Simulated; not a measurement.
# KMgF3 (001), MgF2 faces on Pt(100): work function and capacitance, part 2 of 5

Aim: how a film of KMgF3 (001), MgF2 faces changes the work function of Pt(100), and how thick it looks to a field.

Plane-wave DFT, PBE, built-in PAW.

So far, work function, upper face (eV): step 2 (the bare metal) 5.60.

## Step 3: Film on the metal, relaxed, 16 atoms, units 1

System of this step: 1 unit of KMgF3 (001), MgF2 faces on Pt(100). The cell holds 16 atoms: 8 Pt, 2 Mg, 5 F and 1 K. Its edges and angles: a = 3.990 Å, b = 3.990 Å, c = 29.814 Å, α = 90.0°, β = 90.0°, γ = 90.0°. Regions: metal, 8 atoms (8 Pt); film, 8 atoms (2 Mg, 5 F and 1 K). Vacuum lies along c.

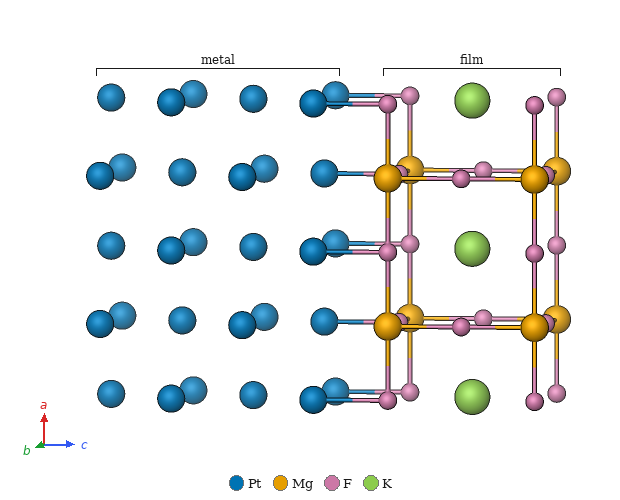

The cell of this step (platinum blue, magnesium orange, fluorine pink, potassium green). 2×1×1 cells are drawn. Some periodic images of atoms are drawn too.

The structure is relaxed first, because levels and dipoles at a surface follow the positions of the outer atoms.

input.yaml

```yaml
crystal:
  lattice:
    - [3.99, 0.0, 0.0]
    - [0.0, 3.99, 0.0]
    - [0.0, 0.0, 29.8138278753]
  atoms:
    - { symbol: Pt, position: [0.0, 0.5, 0.3018733467] }
    - { symbol: Pt, position: [0.5, 0.0, 0.3018733467] }
    - { symbol: Pt, position: [0.0, 0.0, 0.3666903381] }
    - { symbol: Pt, position: [0.5, 0.5, 0.3666903381] }
    - { symbol: Pt, position: [0.0, 0.5, 0.4315073296] }
    - { symbol: Pt, position: [0.5, 0.0, 0.4315073296] }
    - { symbol: Pt, position: [0.0, 0.0, 0.496324321] }
    - { symbol: Pt, position: [0.5, 0.5, 0.496324321] }
    - { symbol: Mg, position: [0.5, 0.0, 0.5642961362] }
    - { symbol: F, position: [0.0, 0.0, 0.5642961362] }
    - { symbol: F, position: [0.5, 0.5, 0.5642961362] }
    - { symbol: K, position: [0.0, 0.5, 0.6312113947] }
    - { symbol: F, position: [0.5, 0.0, 0.6312113947] }
    - { symbol: Mg, position: [0.5, 0.0, 0.6981266533] }
    - { symbol: F, position: [0.0, 0.0, 0.6981266533] }
    - { symbol: F, position: [0.5, 0.5, 0.6981266533] }
kpoints:
  mp_grid: { grid: [8, 8, 1] }
hamiltonian:
  xc: pbe
scf:
  occupations: { method: fermi_dirac, width: 0.1 }
  convergence: { dr2_threshold: 1.0e-09 }
efield:
  axis: 3
  dipole_correction: true
  ramp_position: 0.97
  ramp_width: 0.06
relax:
  f_tol: 0.01
  max_steps: 90
  constraints: [{ sites: [0, 1, 2, 3] }]
output:
  write_potential: true
  write_density: true
  volumetric_format: npy
```

Launch:

```bash
$ dft run input.yaml --threads 4 --pin off --max-ram 12288MiB --backend cpu --events-out ev --progress --plain --runs-dir out
```

Numbers of over 12 decimals in the logs are rounded to 6 here.

Log:

```text
[...]
Crystal: 16 atoms, lattice volume = 474.639 Å³
Basis set: ecut = 420 eV, 9267 PW (Γ), exchange–correlation on 54×54×400 points (8 copies of the dense FFT grid, shifted against one another)
Bands: 125, of which v1, the nominal top of the filled ones, is band 104 counted from 1 (103 counted from 0)
Symmetry: 8 space group operations
[...]
k-points: 15 of 64
[...]
SCF iter   1: F=—  HF=-109618.533056 eV  |F-HF|=—  |Δ(HF+E_count)|=         —  Δρ=1.75e-2  dr2=2.77e1  ethr=1.77e-3  p=0.222 e·Å  D=8.47e-2 V/Å  ΔV_dip=-2.52 eV  dr2_dipole=8.61e0  V_vac-E_F(+/−)=2.28/4.81 eV  ⟨swp⟩=7.1  Hψ=7575  notcnv=0  defer=93
[...]
SCF iter  19: F=-109618.132584 eV  HF=-109618.132584 eV  |F-HF|=2.04e-10  |Δ(HF+E_count)|=  1.46e-10  Δρ=1.29e-7  dr2=2.24e-10  ethr=1.00e-12  p=0.363 e·Å  D=1.38e-1 V/Å  ΔV_dip=-4.13 eV  dr2_dipole=6.44e-12  V_vac-E_F(+/−)=1.52/5.64 eV  ⟨swp⟩=8.0  Hψ=9949  notcnv=0
SCF 1 converged in 19 iterations: F = -109618.132584 eV  dr2 = 2.24e-10
[...]
relax step   1: F+E_penalty+E_count = -109618.13258411 eV  Δ(F+E_penalty+E_count) = +0.000e0 eV  max|allowed force component| = 4.089e0 eV/Å  Δτ_max = 0.0000 Å  (19 SCF iters, accepted)
[...]
SCF iter  15: F=-109619.179708 eV  HF=-109619.179708 eV  |F-HF|=4.02e-9  |Δ(HF+E_count)|=   7.41e-9  Δρ=2.07e-7  dr2=4.57e-10  ethr=1.00e-12  p=0.260 e·Å  D=9.90e-2 V/Å  ΔV_dip=-2.95 eV  dr2_dipole=7.15e-14  V_vac-E_F(+/−)=2.66/5.61 eV  ⟨swp⟩=7.9  Hψ=9839  notcnv=0
SCF 2 converged in 15 iterations: F = -109619.179708 eV  dr2 = 4.57e-10
[...]
relax step   2: F+E_penalty+E_count = -109619.17970764 eV  Δ(F+E_penalty+E_count) = -1.047e0 eV  max|allowed force component| = 1.889e0 eV/Å  Δτ_max = 0.1943 Å  (15 SCF iters, accepted)
[...]
SCF iter  15: F=-109619.694524 eV  HF=-109619.694524 eV  |F-HF|=5.82e-10  |Δ(HF+E_count)|=   2.81e-9  Δρ=1.78e-7  dr2=4.74e-10  ethr=1.00e-12  p=0.080 e·Å  D=3.06e-2 V/Å  ΔV_dip=-0.91 eV  dr2_dipole=2.43e-13  V_vac-E_F(+/−)=4.69/5.60 eV  ⟨swp⟩=7.0  Hψ=8969  notcnv=0
SCF 3 converged in 15 iterations: F = -109619.694524 eV  dr2 = 4.74e-10
relax step   3: F+E_penalty+E_count = -109619.69452375 eV  Δ(F+E_penalty+E_count) = -5.148e-1 eV  max|allowed force component| = 4.666e-1 eV/Å  Δτ_max = 0.1926 Å  (15 SCF iters, accepted)
[...]
relax step   4: F+E_penalty+E_count = -109619.85543492 eV  Δ(F+E_penalty+E_count) = -1.609e-1 eV  max|allowed force component| = 3.138e-1 eV/Å  Δτ_max = 0.1962 Å  (13 SCF iters, accepted)
[...]
relax step   5: F+E_penalty+E_count = -109619.94965054 eV  Δ(F+E_penalty+E_count) = -9.422e-2 eV  max|allowed force component| = 1.424e-1 eV/Å  Δτ_max = 0.2000 Å  (13 SCF iters, accepted)
[...]
relax step   6: F+E_penalty+E_count = -109619.99773660 eV  Δ(F+E_penalty+E_count) = -4.809e-2 eV  max|allowed force component| = 1.721e-1 eV/Å  Δτ_max = 0.1939 Å  (13 SCF iters, accepted)
[...]
relax step   7: F+E_penalty+E_count = -109620.00196021 eV  Δ(F+E_penalty+E_count) = -4.224e-3 eV  max|allowed force component| = 2.729e-1 eV/Å  Δτ_max = 0.1421 Å  (12 SCF iters, accepted)
[...]
relax step   8: F+E_penalty+E_count = -109620.01204380 eV  Δ(F+E_penalty+E_count) = -1.008e-2 eV  max|allowed force component| = 1.981e-2 eV/Å  Δτ_max = 0.0909 Å  (13 SCF iters, accepted)
[...]
relax step   9: F+E_penalty+E_count = -109620.01249912 eV  Δ(F+E_penalty+E_count) = -4.553e-4 eV  max|allowed force component| = 2.065e-2 eV/Å  Δτ_max = 0.0299 Å  (11 SCF iters, accepted)
SCF iter   1: F=—  HF=-109620.012742 eV  |F-HF|=—  |Δ(HF+E_count)|=         —  Δρ=4.84e-4  dr2=1.11e-3  ethr=8.20e-6  p=0.060 e·Å  D=2.27e-2 V/Å  ΔV_dip=-0.68 eV  dr2_dipole=3.18e-6  V_vac-E_F(+/−)=4.93/5.60 eV  ⟨swp⟩=3.4  Hψ=3633  notcnv=0  defer=138
[...]
SCF iter  10: F=-109620.012540 eV  HF=-109620.012540 eV  |F-HF|=6.69e-10  |Δ(HF+E_count)|=   1.15e-9  Δρ=1.59e-7  dr2=2.62e-10  ethr=1.00e-12  p=0.062 e·Å  D=2.38e-2 V/Å  ΔV_dip=-0.71 eV  dr2_dipole=1.30e-11  V_vac-E_F(+/−)=4.89/5.60 eV  ⟨swp⟩=8.0  Hψ=9693  notcnv=0
SCF 10 converged in 10 iterations: F = -109620.012540 eV  dr2 = 2.62e-10
relax step  10: F+E_penalty+E_count = -109620.01254034 eV  Δ(F+E_penalty+E_count) = -4.122e-5 eV  max|allowed force component| = 9.288e-3 eV/Å  Δτ_max = 0.0149 Å  (10 SCF iters, accepted)
NSCF: frozen V_eff on 15 k-points
the band table was solved once a step of the walk had ended and its energy, with any forces and stress, was formed, with the checks that follow a solve (9133 applications of the Hamiltonian). They found nothing against the state; the energy, forces and stress were not computed again (output.eigenvalues in the input reference)
[...]
SCF converged after 10 iterations
Free energy (F): -109620.012540 eV
[...]
Internal energy: -109619.550962 eV  (E = F + TS)
E sigma→0 (E₀):  -109619.781751 eV
Entropy (-TS):   -0.461578 eV (-28.849 meV/atom)
Fermi energy:    4.175311 eV
Dipole field:    D = 0.023761 V/Å  (p = 0.062326 e·Å, saw-weighted, corrected)
Work function:   Φ+ = 4.8937 eV   Φ− = 5.6022 eV
[...]
--- Forces (eV/Å), atoms counted from 1 ---
  atom   1  Pt     0.00000000     0.00000000     0.12482797
  atom   2  Pt    -0.00000000     0.00000000     0.12372068
  atom   3  Pt     0.00000000     0.00000000    -0.12338337
  atom   4  Pt     0.00000000     0.00000000    -0.12338337
  atom   5  Pt     0.00000000     0.00000000    -0.00083985
  atom   6  Pt    -0.00000000     0.00000000    -0.00099652
  atom   7  Pt    -0.00000000     0.00000000     0.00049645
  atom   8  Pt     0.00000000     0.00000000     0.00049645
  atom   9  Mg     0.00000000     0.00000000    -0.00759868
  atom  10  F      0.00000000     0.00000000     0.00314844
  atom  11  F      0.00000000     0.00000000     0.00314844
  atom  12  K     -0.00000000     0.00000000    -0.00795943
  atom  13  F     -0.00000000     0.00000000     0.00928770
  atom  14  Mg    -0.00000000     0.00000000    -0.00219853
  atom  15  F      0.00000000     0.00000000     0.00062792
  atom  16  F     -0.00000000     0.00000000     0.00062792
  max |Σ_I F_I| component: 2.22e-5 eV/Å
--- Band table (eV; the first three rows and the last of 15) ---
  k-point 0: bands = [... 100 lower, 4.2575, 4.4006, 4.4006, 4.4929, 4.4975, 4.6751, 5.0398, 5.0730, ... 17 higher]
  k-point 1: bands = [... 100 lower, 4.0138, 4.1043, 4.1785, 4.2641, 4.3925, 4.6475, 4.8154, 5.2494, ... 17 higher]
  k-point 2: bands = [... 100 lower, 3.6710, 3.7201, 3.7636, 4.0404, 4.3715, 4.4033, 4.4728, 4.6181, ... 17 higher]
  k-point 14: bands = [... 100 lower, 4.1365, 4.1485, 4.1574, 4.1574, 5.1148, 5.2864, 5.3075, 5.3075, ... 17 higher]
--- Relaxed structure (10 steps of the walk, 10 accepted, 0 SCFs on fresh bases) ---
  F+E_penalty+E_count = -109620.01254034 eV   max|allowed force component| = 9.288e-3 eV/Å
  atoms:
    - { symbol: Pt, position: [0.0, 0.5, 0.3018733467] }
    - { symbol: Pt, position: [0.5, 0.0, 0.3018733467] }
    - { symbol: Pt, position: [0.0, 0.0, 0.3666903381] }
    - { symbol: Pt, position: [0.5, 0.5, 0.3666903381] }
    - { symbol: Pt, position: [0, 0.5, 0.431924] }
    - { symbol: Pt, position: [0.5, 0.0, 0.431832] }
    - { symbol: Pt, position: [0, 0.0, 0.496516] }
    - { symbol: Pt, position: [0.5, 0.5, 0.496516] }
    - { symbol: Mg, position: [0.5, 0.0, 0.595573] }
    - { symbol: F, position: [0, 0.0, 0.594276] }
    - { symbol: F, position: [0.5, 0.5, 0.594276] }
    - { symbol: K, position: [0, 0.5, 0.664120] }
    - { symbol: F, position: [0.5, 0.0, 0.662969] }
    - { symbol: Mg, position: [0.5, 0.0, 0.729616] }
    - { symbol: F, position: [0, 0.0, 0.733594] }
    - { symbol: F, position: [0.5, 0.5, 0.733594] }
```

The job ended after 5.5 min (4 threads of Arm Neoverse V1, shared host; peak memory 1.7 GiB; 22 min of CPU time).

The steps of the relaxation:

```csv
step,energy less that of the first step (eV),largest force component (eV/Å)
1,0.0000,4.0890
2,-1.0471,1.8892
3,-1.5619,0.4666
4,-1.7229,0.3138
5,-1.8171,0.1424
6,-1.8652,0.1721
7,-1.8694,0.2729
8,-1.8795,0.0198
9,-1.8799,0.0207
10,-1.8800,0.0093
```

Forces are held to the 8 operations that the run works with; a distortion that breaks them can't arise in this run.

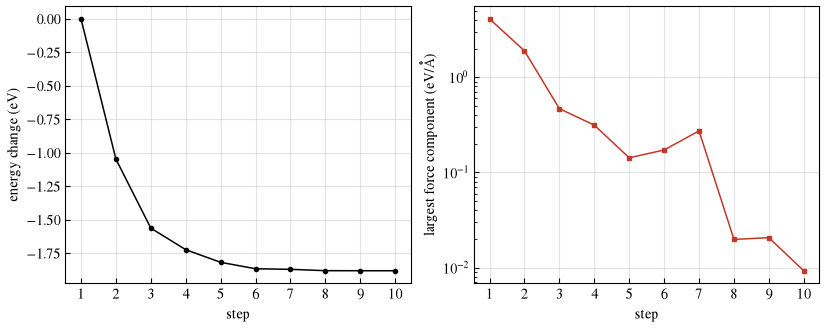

Energy and largest force along the relaxation.

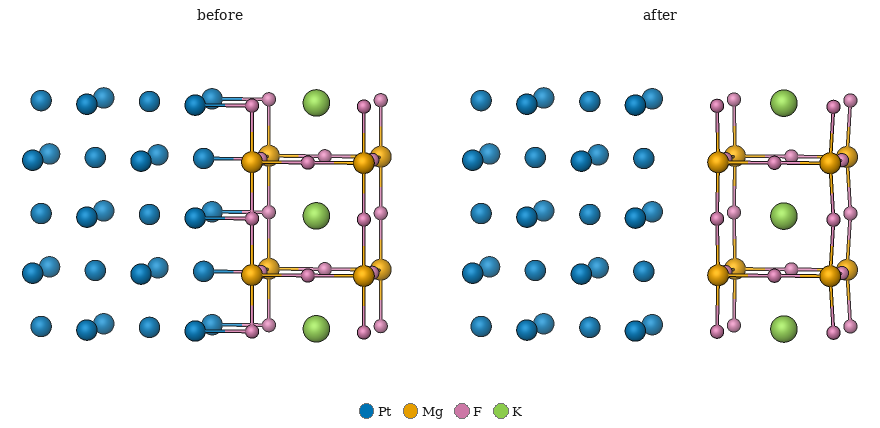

The structure before and after the relaxation, drawn at the same scale.

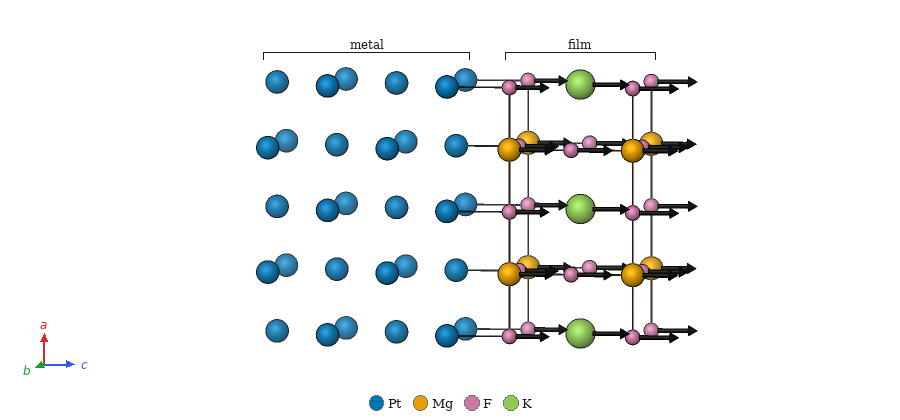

Displacements in the relaxation, exaggerated; the longest in the cell stands for 1.06 Å. 2×1×1 cells are drawn. Some periodic images of atoms are drawn too.

The atoms that moved most (Å):

```csv
atom,dx,dy,dz,length
F16,0.000,0.000,1.057,1.057
F15,0.000,0.000,1.057,1.057
K12,0.000,0.000,0.981,0.981
F13,0.000,0.000,0.947,0.947
Mg14,0.000,0.000,0.939,0.939
Mg9,0.000,0.000,0.932,0.932
F10,0.000,0.000,0.894,0.894
F11,0.000,0.000,0.894,0.894
```

Numbers from this step:

```
energy at zero smearing        : -109619.7818 eV
work function, upper face      : 4.894 eV
work function, lower face      : 5.602 eV
dipole along the normal        : 0.06233 e·Å
step between the vacuum levels : -0.7085 eV
```

Running mean over 1.932 and then 3.99 Å of the planar mean; the ramp of the sawtooth is left out. Table of electron's electrostatic potential energy less the Fermi level by z:

```csv
z (Å),electron's electrostatic potential energy less the Fermi level (eV)
4,5.60
5,5.54
6,4.69
7,1.34
8,-2.91
9,-7.20
10,-10.7
11,-11.7
12,-11.8
13,-11.6
14,-10.3
15,-7.20
16,-4.91
17,-2.77
18,-1.78
19,-2.51
20,-2.62
21,-2.11
22,-0.478
23,1.34
24,3.34
25,4.73
26,4.89
```

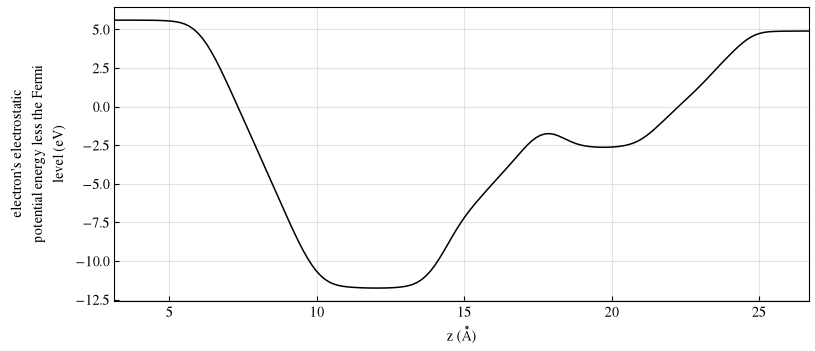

Electron's electrostatic potential energy less the Fermi level, plotted against z.

The relaxation took 10 steps and lowered the energy by 1.9 eV; the largest force on the free atoms ends at 0.0093 eV/Å.

The work function is now 4.89 eV, -0.71 eV from the bare metal.

## Step 4: Atoms held, 16 atoms, units 1, field 0.1 V/Å

A sawtooth potential applies the field, turning back in the middle of the vacuum. With the dipole correction the typed value is the field outside the slab. The induced dipole is small, so the SCF threshold is tight.

input.yaml

```yaml
crystal:
  lattice:
    - [3.99, 0.0, 0.0]
    - [0.0, 3.99, 0.0]
    - [0.0, 0.0, 29.8138278753]
  atoms:
    - { symbol: Pt, position: [0.0, 0.5, 0.3018733467] }
    - { symbol: Pt, position: [0.5, 0.0, 0.3018733467] }
    - { symbol: Pt, position: [0.0, 0.0, 0.3666903381] }
    - { symbol: Pt, position: [0.5, 0.5, 0.3666903381] }
    - { symbol: Pt, position: [0.0, 0.5, 0.4319243531] }
    - { symbol: Pt, position: [0.5, 0.0, 0.4318324328] }
    - { symbol: Pt, position: [0.0, 0.0, 0.4965159754] }
    - { symbol: Pt, position: [0.5, 0.5, 0.4965159754] }
    - { symbol: Mg, position: [0.5, 0.0, 0.5955733891] }
    - { symbol: F, position: [0.0, 0.0, 0.5942759564] }
    - { symbol: F, position: [0.5, 0.5, 0.5942759564] }
    - { symbol: K, position: [0.0, 0.5, 0.6641201992] }
    - { symbol: F, position: [0.5, 0.0, 0.6629685276] }
    - { symbol: Mg, position: [0.5, 0.0, 0.7296164194] }
    - { symbol: F, position: [0.0, 0.0, 0.733594288] }
    - { symbol: F, position: [0.5, 0.5, 0.733594288] }
kpoints:
  mp_grid: { grid: [8, 8, 1] }
hamiltonian:
  xc: pbe
scf:
  occupations: { method: fermi_dirac, width: 0.1 }
  convergence: { dr2_threshold: 1.0e-10 }
efield:
  axis: 3
  dipole_correction: true
  ramp_position: 0.97
  ramp_width: 0.06
  amplitude: 0.1
output:
  write_potential: true
  write_density: true
  volumetric_format: npy
```

Log:

```text
[...]
Crystal: 16 atoms, lattice volume = 474.639 Å³
Basis set: ecut = 420 eV, 9267 PW (Γ)
Bands: 125, of which v1, the nominal top of the filled ones, is band 104 counted from 1 (103 counted from 0)
Symmetry: 8 space group operations
[...]
k-points: 15 of 64
[...]
SCF iter   1: F=—  HF=-109627.768495 eV  |F-HF|=—  |Δ(HF+E_count)|=         —  Δρ=7.34e-2  dr2=3.32e1  ethr=3.10e-3  p=0.136 e·Å  D=5.18e-2 V/Å  ΔV_dip=-1.54 eV  dr2_dipole=5.71e-1  V_vac-E_F(+/−)=5.28/4.08 eV  ⟨swp⟩=6.9  Hψ=7515  notcnv=0  defer=51
[...]
SCF iter  24: F=-109620.024801 eV  HF=-109620.024801 eV  |F-HF|=3.93e-10  |Δ(HF+E_count)|=  5.82e-11  Δρ=7.29e-8  dr2=3.34e-11  ethr=1.00e-12  p=0.172 e·Å  D=6.55e-2 V/Å  ΔV_dip=-1.95 eV  dr2_dipole=8.08e-14  V_vac-E_F(+/−)=5.73/4.94 eV  ⟨swp⟩=14.7  Hψ=7125  notcnv=0
SCF 1 converged in 24 iterations: F = -109620.024801 eV  dr2 = 3.34e-11
[...]
SCF converged after 24 iterations
Free energy (F): -109620.024801 eV
[...]
Internal energy: -109619.563144 eV  (E = F + TS)
E sigma→0 (E₀):  -109619.793972 eV
Entropy (-TS):   -0.461657 eV (-28.854 meV/atom)
Fermi energy:    4.084710 eV
Dipole field:    D = 0.065491 V/Å  (p = 0.171783 e·Å, saw-weighted, corrected)
Work function:   not extracted (applied field tilts the vacuum); planar V_es + V_field profile in the machine report
[...]
--- Band table (eV; the first three rows and the last of 15) ---
  k-point 0: bands = [... 100 lower, 4.1668, 4.3099, 4.3099, 4.4024, 4.4067, 4.5839, 4.9493, 4.9820, ... 17 higher]
  k-point 1: bands = [... 100 lower, 3.9230, 4.0132, 4.0880, 4.1735, 4.3018, 4.5568, 4.7246, 5.1578, ... 17 higher]
  k-point 2: bands = [... 100 lower, 3.5807, 3.6295, 3.6733, 3.9497, 4.2807, 4.3130, 4.3821, 4.5274, ... 17 higher]
  k-point 14: bands = [... 100 lower, 4.0461, 4.0580, 4.0664, 4.0664, 5.0251, 5.1957, 5.2161, 5.2161, ... 17 higher]
```

The job ended after 65 s (4 threads; peak memory 1.9 GiB).

Numbers from this step:

| Item | Value |
| --- | --- |
| energy at zero smearing | -109619.7940 eV |
| dipole along the normal | 0.1718 e·Å |

The dipole is 0.172 e·Å.

## Step 5: Atoms held, 16 atoms, units 1, field -0.1 V/Å

input.yaml, as its differences from that of step 4:

```diff
@@ -34,3 +34,3 @@
   ramp_width: 0.06
-  amplitude: 0.1
+  amplitude: -0.1
 output:
```

Log:

```text
[...]
Crystal: 16 atoms, lattice volume = 474.639 Å³
Basis set: ecut = 420 eV, 9267 PW (Γ)
Bands: 125, of which v1, the nominal top of the filled ones, is band 104 counted from 1 (103 counted from 0)
Symmetry: 8 space group operations
[...]
k-points: 15 of 64
[...]
SCF iter   1: F=—  HF=-109627.688643 eV  |F-HF|=—  |Δ(HF+E_count)|=         —  Δρ=7.32e-2  dr2=3.27e1  ethr=3.10e-3  p=-0.135 e·Å  D=-5.15e-2 V/Å  ΔV_dip=1.54 eV  dr2_dipole=5.28e-1  V_vac-E_F(+/−)=4.15/5.36 eV  ⟨swp⟩=7.2  Hψ=7643  notcnv=0  defer=52
[...]
SCF iter  18: F=-109620.012327 eV  HF=-109620.012327 eV  |F-HF|=7.28e-11  |Δ(HF+E_count)|=  8.73e-11  Δρ=7.05e-8  dr2=5.05e-11  ethr=1.00e-12  p=-0.047 e·Å  D=-1.79e-2 V/Å  ΔV_dip=0.53 eV  dr2_dipole=3.66e-12  V_vac-E_F(+/−)=3.99/6.20 eV  ⟨swp⟩=14.3  Hψ=7335  notcnv=0
SCF 1 converged in 18 iterations: F = -109620.012327 eV  dr2 = 5.05e-11
[...]
SCF converged after 18 iterations
Free energy (F): -109620.012327 eV
[...]
Internal energy: -109619.550822 eV  (E = F + TS)
E sigma→0 (E₀):  -109619.781575 eV
Entropy (-TS):   -0.461505 eV (-28.844 meV/atom)
Fermi energy:    4.265936 eV
Dipole field:    D = -0.017902 V/Å  (p = -0.046957 e·Å, saw-weighted, corrected)
Work function:   not extracted (applied field tilts the vacuum); planar V_es + V_field profile in the machine report
[...]
--- Band table (eV; the first three rows and the last of 15) ---
  k-point 0: bands = [... 100 lower, 4.3483, 4.4914, 4.4914, 4.5833, 4.5883, 4.7657, 5.1303, 5.1640, ... 17 higher]
  k-point 1: bands = [... 100 lower, 4.1045, 4.1954, 4.2690, 4.3548, 4.4832, 4.7382, 4.9062, 5.3407, ... 17 higher]
  k-point 2: bands = [... 100 lower, 3.7615, 3.8108, 3.8540, 4.1311, 4.4622, 4.4937, 4.5636, 4.7088, ... 17 higher]
  k-point 14: bands = [... 100 lower, 4.2270, 4.2389, 4.2485, 4.2485, 5.2045, 5.3771, 5.3990, 5.3990, ... 17 higher]
```

The job ended after 54 s (4 threads; peak memory 1.9 GiB).

Numbers from this step:

```
energy at zero smearing : -109619.7816 eV
dipole along the normal : -0.04696 e·Å
```

The dipole is -0.0470 e·Å.

(Continued in part 3 of 5.)

[Logs are printed without paths, hosts, clocks, repeated set-up lines and the standing remarks that a program may print on its own settings, such as how far it seeks lower states.]

[Hosts, paths, dates, database ids (printed as entryN), source tags and the programs' standing remarks are cut or masked in the printed files.]

[Maps of the electrostatic potential energy from the program leave out the sawtooth potential of an applied field or a dipole correction, so their vacuum need not be flat; planar profiles and work functions include it.]
